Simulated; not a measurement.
# Simulated STM of Pd(100)-p(2x2)-P, hollow site, part 2 of 3

What would an STM show on Pd(100)-p(2x2)-P, hollow site at several biases?

Plane-wave DFT, r2SCAN, built-in PAW (the session's first sound run).

So far, work function, upper face (eV): step 2 (relaxing the slab) 5.24.

**3. Band densities for the images**

This step: plane-wave DFT, r2SCAN, built-in PAW; Tersoff-Hamann images.

In the Tersoff-Hamann model the current follows the density of the states between the Fermi level and the bias, at the tip's place. That density is a faint tail, so the mesh is dense, empty bands are added and converged tightly, and narrow windows give the spectrum.

File input.yaml:

```yaml
crystal:
  lattice:
    - [5.5012907576, 0.0, 0.0]
    - [0.0, 5.5012907576, 0.0]
    - [0.0, 0.0, 24.4194996056]
  atoms:
    - { symbol: Pd, position: [0.25, 0.25, 0.3480824807] }
    - { symbol: Pd, position: [0.25, 0.75, 0.3480824807] }
    - { symbol: Pd, position: [0.75, 0.25, 0.3480824807] }
    - { symbol: Pd, position: [0.75, 0.75, 0.3480824807] }
    - { symbol: Pd, position: [0.0, 0.0, 0.4277319425] }
    - { symbol: Pd, position: [0.0, 0.5, 0.4277319425] }
    - { symbol: Pd, position: [0.5, 0.0, 0.4277319425] }
    - { symbol: Pd, position: [0.5, 0.5, 0.4277319425] }
    - { symbol: Pd, position: [0.25, 0.25, 0.5079501777] }
    - { symbol: Pd, position: [0.25, 0.75, 0.5086573758] }
    - { symbol: Pd, position: [0.75, 0.25, 0.5086573758] }
    - { symbol: Pd, position: [0.75, 0.75, 0.5084967995] }
    - { symbol: Pd, position: [-0.0052417236, -0.0052417236, 0.5915162099] }
    - { symbol: Pd, position: [-0.0052417236, 0.5052417236, 0.5915162099] }
    - { symbol: Pd, position: [0.5052417236, -0.0052417236, 0.5915162099] }
    - { symbol: Pd, position: [0.5052417236, 0.5052417236, 0.5915162099] }
    - { symbol: P, position: [0.25, 0.25, 0.6333290681] }
kpoints:
  mp_grid: { grid: [12, 12, 1] }
hamiltonian:
  xc: r2scan
scf:
  occupations: { method: fermi_dirac, width: 0.05 }
  convergence: { dr2_threshold: 1.0e-09 }
  n_extra_bands: 33
efield:
  axis: 3
  dipole_correction: true
  ramp_position: 0.97
  ramp_width: 0.06
output:
  band_densities:
    - { e_range: [-0.05, 0] }
    - { e_range: [-0.4, 0] }
    - { e_range: [-1.2, 0] }
    - { e_range: [0, 0.05] }
    - { e_range: [0, 0.4] }
    - { e_range: [0, 1.2] }
    - { e_range: [-2.0, -1.8] }
    - { e_range: [-1.8, -1.6] }
    - { e_range: [-1.6, -1.4] }
    - { e_range: [-1.4, -1.2] }
    - { e_range: [-1.2, -1.0] }
    - { e_range: [-1.0, -0.8] }
    - { e_range: [-0.8, -0.6] }
    - { e_range: [-0.6, -0.4] }
    - { e_range: [-0.4, -0.2] }
    - { e_range: [-0.2, 0.0] }
    - { e_range: [0.0, 0.2] }
    - { e_range: [0.2, 0.4] }
    - { e_range: [0.4, 0.6] }
    - { e_range: [0.6, 0.8] }
    - { e_range: [0.8, 1.0] }
    - { e_range: [1.0, 1.2] }
    - { e_range: [1.2, 1.4] }
    - { e_range: [1.4, 1.6] }
    - { e_range: [1.6, 1.8] }
    - { e_range: [1.8, 2.0] }
  band_residual_tolerance: 0.0001
  dos: { projected: true, e_range: [-5, 4] }
  write_potential: true
  write_density: true
  volumetric_format: npy
```

The run is started by

```sh
dft run input.yaml --threads 4 --pin off --max-ram 12288MiB --backend cpu --events-out ev --progress --plain --runs-dir out
```

Numbers of over 12 decimals in the logs are rounded to 6 here.

Output:

```text
[...]
Crystal: 17 atoms, lattice volume = 739.037 Å³
Basis set: ecut = 500 eV, 18693 PW (Γ), exchange–correlation on 180×180×720 points (64 copies of the dense FFT grid, shifted against one another)
Bands: 180, of which v1, the nominal top of the filled ones, is band 147 counted from 1 (146 counted from 0)
Symmetry: 8 space group operations
[...]
k-points: 28 of 144
[...]
SCF iter   1: F=—  HF=-112527.246054 eV  |F-HF|=—  |Δ(HF+E_count)|=         —  Δρ=1.30e-2  dr2=2.16e0  dr2_τ=1.87e-1  ethr=1.77e-3  p=0.025 e·Å  D=6.18e-3 V/Å  ΔV_dip=-0.15 eV  dr2_dipole=3.05e-1  V_vac-E_F(+/−)=5.11/5.27 eV  ⟨swp⟩=8.2  Hψ=23167  notcnv=0  defer=339
[...]
SCF iter  20: F=-112527.325847 eV  HF=-112527.325847 eV  |F-HF|=4.37e-11  |Δ(HF+E_count)|=   1.14e-9  Δρ=1.53e-7  dr2=3.64e-10  dr2_τ=1.25e-11  ethr=1.00e-12  p=-0.030 e·Å  D=-7.31e-3 V/Å  ΔV_dip=0.18 eV  dr2_dipole=1.23e-11  V_vac-E_F(+/−)=5.23/5.05 eV  ⟨swp⟩=9.8  Hψ=15135  notcnv=0
SCF 1 converged in 20 iterations: F = -112527.325847 eV  dr2 = 3.64e-10
[...]
SCF converged after 20 iterations
[...]
Free energy (F): -112527.325847 eV
[...]
Internal energy: -112527.098959 eV  (E = F + TS)
E sigma→0 (E₀):  -112527.212403 eV
Entropy (-TS):   -0.226888 eV (-13.346 meV/atom)
Fermi energy:    3.071633 eV
Dipole field:    D = -0.007308 V/Å  (p = -0.029849 e·Å, saw-weighted, corrected)
Work function:   Φ+ = 5.2318 eV   Φ− = 5.0533 eV
[...]
--- Band table (eV; the first three rows and the last of 28) ---
  k-point 0: bands = [... 143 lower, 3.0868, 3.2349, 3.4511, 3.4537, 3.5293, 3.7608, 4.2466, 4.2466, ... 29 higher]
  k-point 1: bands = [... 143 lower, 3.1014, 3.1708, 3.3857, 3.3925, 3.4774, 3.6907, 4.0663, 4.3076, ... 29 higher]
  k-point 2: bands = [... 143 lower, 3.1274, 3.1278, 3.1608, 3.2022, 3.2475, 3.5196, 3.8113, 3.9919, ... 29 higher]
  k-point 27: bands = [... 143 lower, 2.3767, 2.7433, 2.9329, 2.9329, 2.9962, 3.0394, 3.3098, 3.3098, ... 29 higher]
--- Band densities, each state counted as filled ---
  window                                       electrons  max residual (eV)  cut levels
  e_range: [-0.05, 0]                           1.736111             3.1e-6           0
  e_range: [-0.4, 0]                           13.013889             3.1e-6           0
  e_range: [-1.2, 0]                           40.222222             3.1e-6           0
  e_range: [0, 0.05]                            1.305556             3.0e-6           0
  e_range: [0, 0.4]                             6.180556             1.3e-5           0
  e_range: [0, 1.2]                            10.569444             4.6e-5           0
  e_range: [-2, -1.8]                           5.819444             1.1e-6           0
  e_range: [-1.8, -1.6]                         8.041667             1.1e-6           0
  e_range: [-1.6, -1.4]                         6.319444             1.2e-6           0
  e_range: [-1.4, -1.2]                         5.916667             1.1e-6           0
  e_range: [-1.2, -1]                           7.069444             1.2e-6           0
  e_range: [-1, -0.8]                           6.625000             1.2e-6           0
  e_range: [-0.8, -0.6]                         7.069444             1.2e-6           0
  e_range: [-0.6, -0.4]                         6.444444             1.3e-6           0
  e_range: [-0.4, -0.2]                         6.833333             2.1e-6           0
  e_range: [-0.2, 0]                            6.180556             3.1e-6           0
  e_range: [0, 0.2]                             3.902778             1.1e-5           0
  e_range: [0.2, 0.4]                           2.277778             1.3e-5           0
  e_range: [0.4, 0.6]                           0.902778             2.9e-5           0
  e_range: [0.6, 0.8]                           0.916667             4.6e-5           0
  e_range: [0.8, 1]                             1.180556             1.9e-5           0
  e_range: [1, 1.2]                             1.388889             1.5e-5           0
  e_range: [1.2, 1.4]                           0.833333             1.5e-5           0
  e_range: [1.4, 1.6]                           1.027778             1.7e-5           0
  e_range: [1.6, 1.8]                           1.319444             1.4e-5           0
  e_range: [1.8, 2]                             0.791667             2.1e-5           0
```

It took 10 min on 4 threads of Arm Neoverse V1, shared host; peak memory 7.4 GiB.

In the SCF lines HF is the Harris–Foulkes energy and dr2 the Hartree energy of the density residual, in eV; the loop may stop once dr2 is under the threshold and the program's other checks hold. Hψ counts applications of the Hamiltonian.

This step gave:

```yaml
energy_at_zero_smearing: -112527.2124 eV
work_function_upper_face: 5.232 eV
work_function_lower_face: 5.053 eV
dipole_along_the_normal: -0.02985 e·Å
decay_constant_at_minus_0p05_v: 1.277 Å⁻¹
decay_constant_at_minus_0p4_v: 1.336 Å⁻¹
decay_constant_at_minus_1p2_v: 1.348 Å⁻¹
decay_constant_at_plus_0p05_v: 1.320 Å⁻¹
decay_constant_at_plus_0p4_v: 1.294 Å⁻¹
decay_constant_at_plus_1p2_v: 1.248 Å⁻¹
step_between_the_vacuum_levels: 0.1785 eV
```

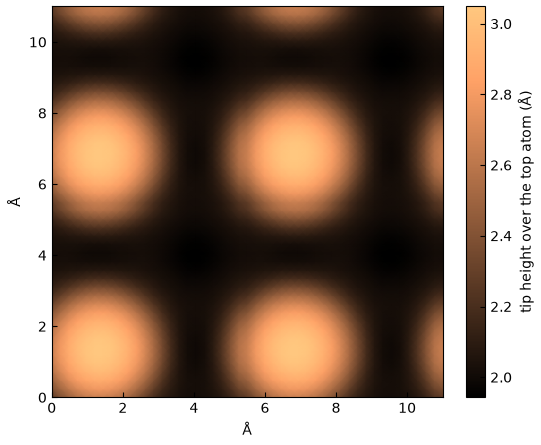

Tip height over the top atom over a1 and a2. Constant current at the density 8.850e-06 e/Å^3, sample bias +0.05 V. The cell is repeated, with its origin at the lower left corner.

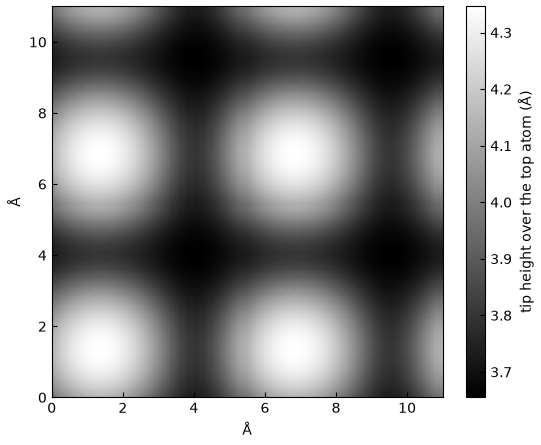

Tip height over the top atom over a1 and a2. Constant current at the density 6.566e-06 e/Å^3, sample bias +1.2 V. The cell is repeated, with its origin at the lower left corner.

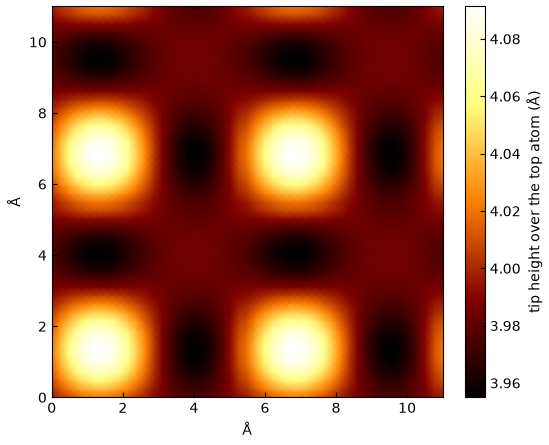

Tip height over the top atom over a1 and a2. Constant current at the density 1.430e-07 e/Å^3, sample bias -0.05 V. The cell is repeated, with its origin at the lower left corner.

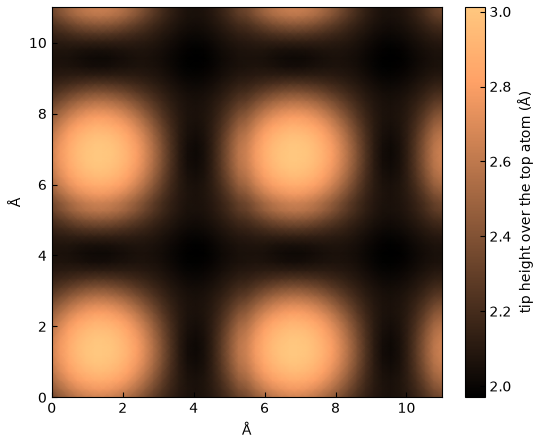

Tip height over the top atom over a1 and a2. Constant current at the density 4.476e-05 e/Å^3, sample bias -0.4 V. The cell is repeated, with its origin at the lower left corner.

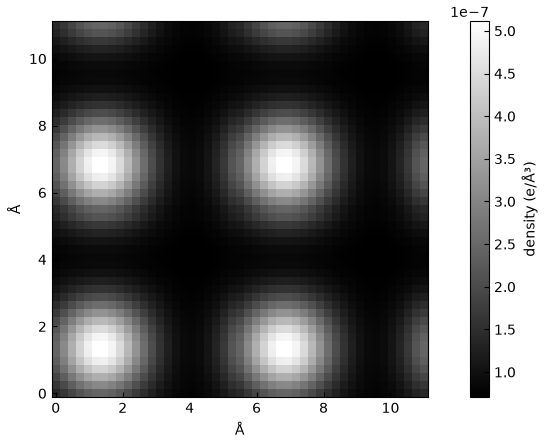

Density over a1 and a2. Constant height 4 Å over the top atom, sample bias +0.05 V. The cell is repeated, with its origin at the lower left corner.

Local density of states 4 A over the top atom against energy, zero at the Fermi level; values in e/(Å³ eV):

```tsv
energy (eV)	mean over the cell	over P (atom 17)	over Pd (atom 13)
-1.90	1.2e-6	2.6e-6	1.2e-6
-1.70	1.7e-6	5.1e-6	1.5e-6
-1.50	1.5e-6	4.2e-6	1.4e-6
-1.30	1.8e-6	4.1e-6	1.7e-6
-1.10	3.1e-6	6.4e-6	3.0e-6
-0.90	1.7e-6	3.8e-6	1.6e-6
-0.70	1.6e-6	3.6e-6	1.6e-6
-0.50	5.8e-6	1.7e-5	5.1e-6
-0.30	2.4e-6	7.6e-6	2.1e-6
-0.10	1.7e-6	4.1e-6	1.6e-6
-0.03	2.9e-6	3.7e-6	2.8e-6
0.03	3.3e-6	1.0e-5	2.8e-6
0.10	3.4e-6	7.8e-6	3.1e-6
0.30	8.0e-6	2.3e-5	7.2e-6
0.50	4.6e-6	1.2e-5	4.2e-6
0.70	3.6e-6	8.0e-6	3.5e-6
0.90	4.7e-6	1.2e-5	4.5e-6
1.10	8.5e-6	2.3e-5	7.9e-6
1.30	8.7e-6	2.1e-5	8.4e-6
1.50	1.1e-5	2.4e-5	1.1e-5
1.70	1.2e-5	2.6e-5	1.1e-5
1.90	3.6e-6	9.1e-6	3.2e-6
```

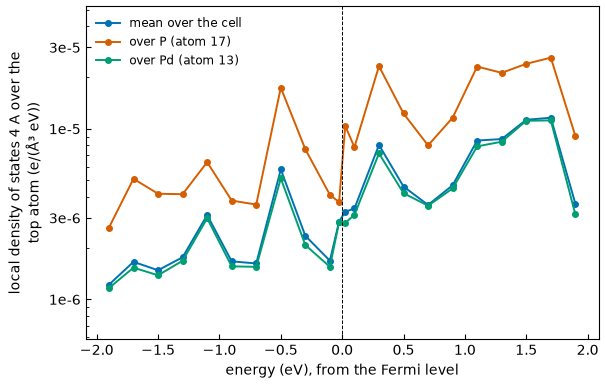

Local density of states 4 A over the top atom, plotted against energy.

States from 0 to 0.4 eV. Table of planar mean of the window's density by height over the top atom:

```tsv
height over the top atom (Å)	planar mean of the window's density (e/Å³)
1.50	0.00138
1.75	7.6e-4
2.00	4.1e-4
2.25	2.1e-4
2.50	1.1e-4
2.75	5.9e-5
3.00	3.1e-5
3.25	1.6e-5
3.50	8.4e-6
3.75	4.4e-6
4.00	2.3e-6
4.25	1.2e-6
4.50	6.3e-7
4.75	3.3e-7
5.00	1.8e-7
5.25	9.3e-8
5.50	4.9e-8
5.75	2.6e-8
6.00	1.4e-8
6.25	7.4e-9
6.50	3.9e-9
6.75	2.1e-9
7.00	1.1e-9
```

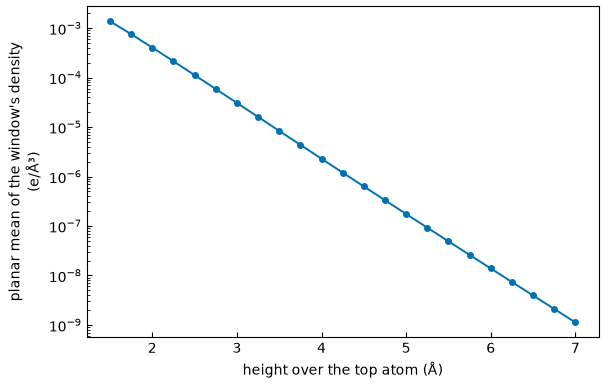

Planar mean of the window's density against height over the top atom.

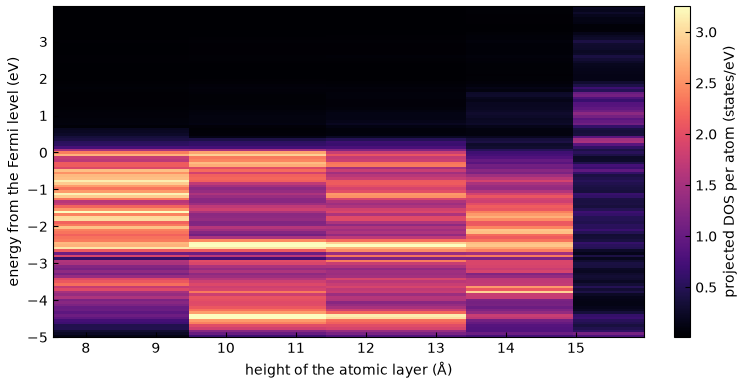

Projected DOS per atom over height of the atomic layer and energy from the Fermi level. Layers: Pd4 Pd4 Pd4 Pd4 P from below.

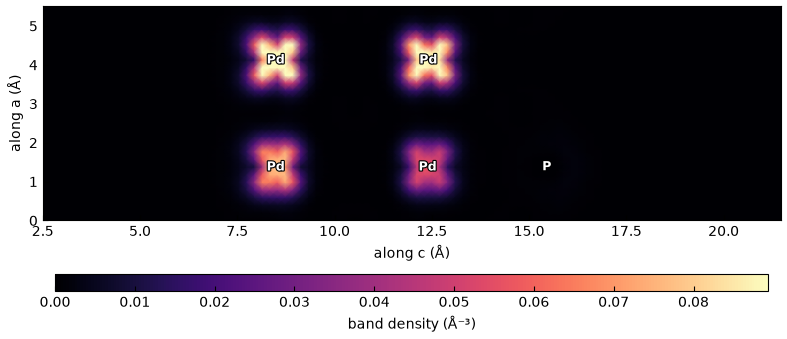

Band density in the ca plane at fractional y = 0.250, with atoms of Pd and P within 0.2 Å of it. The far vacuum is left out of the map.

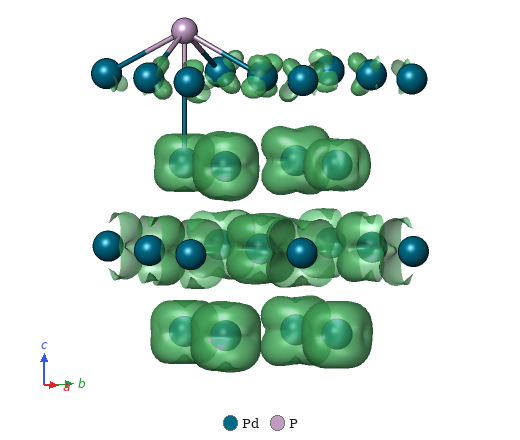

Surface of band density = 0.015 Å⁻³, which holds about 70 % of the integral of its size. Bonds to atoms that aren't drawn are left out.

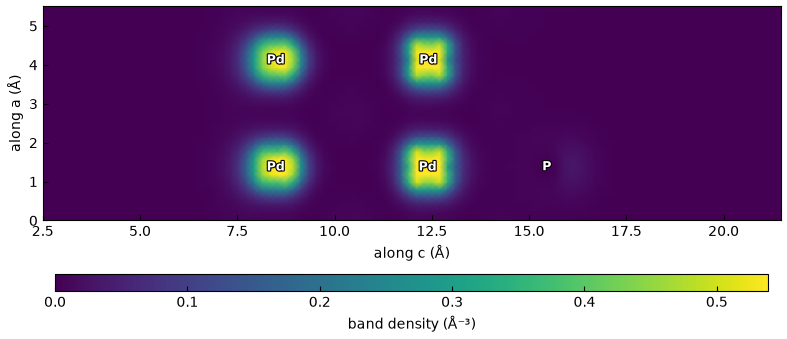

Band density in the ca plane at fractional y = 0.250, with atoms of Pd and P within 0.2 Å of it. The far vacuum is left out of the map.

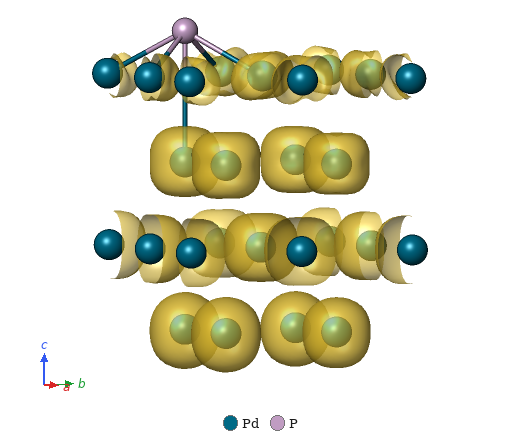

Surface of band density = 0.097 Å⁻³, which holds about 70 % of the integral of its size. Bonds to atoms that aren't drawn are left out.

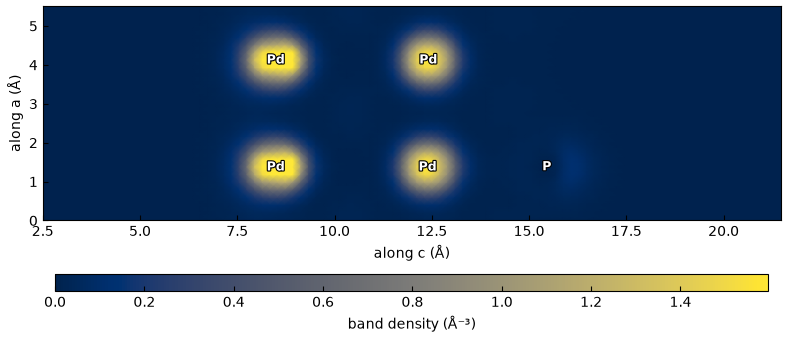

Band density in the ca plane at fractional y = 0.250, with atoms of Pd and P within 0.2 Å of it. The far vacuum is left out of the map.

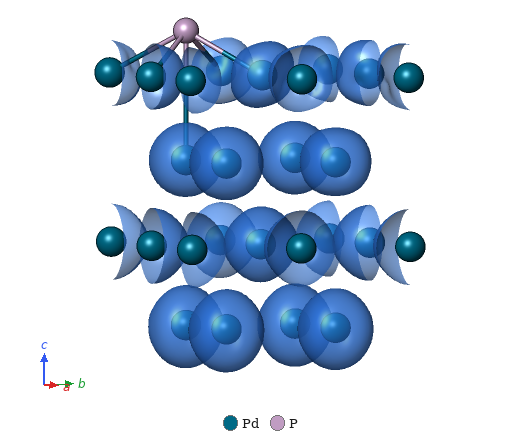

Surface of band density = 0.25 Å⁻³, which holds about 70 % of the integral of its size. Bonds to atoms that aren't drawn are left out.

By hand: a state at energy E under a flat barrier decays with κ = 0.512 √(barrier in eV) Å⁻¹. For the window at +0.05 V the mean barrier is 5.23 − (+0.03) = 5.21 eV, so κ = 1.17 Å⁻¹ for states at the zone centre; the fit gives 1.32 Å⁻¹. It is larger, as for states with momentum along the surface, which decay faster.

Over the biases and setpoints the corrugation runs from 0.14 to 1.1 Å.

(Continued in part 3 of 3.)

[Logs are printed without paths, hosts, clocks, repeated set-up lines and the standing remarks that a program may print on its own settings, such as how far it seeks lower states.]

[Hosts, paths, dates, database ids (printed as entryN), source tags and the programs' standing remarks are cut or masked in the printed files.]
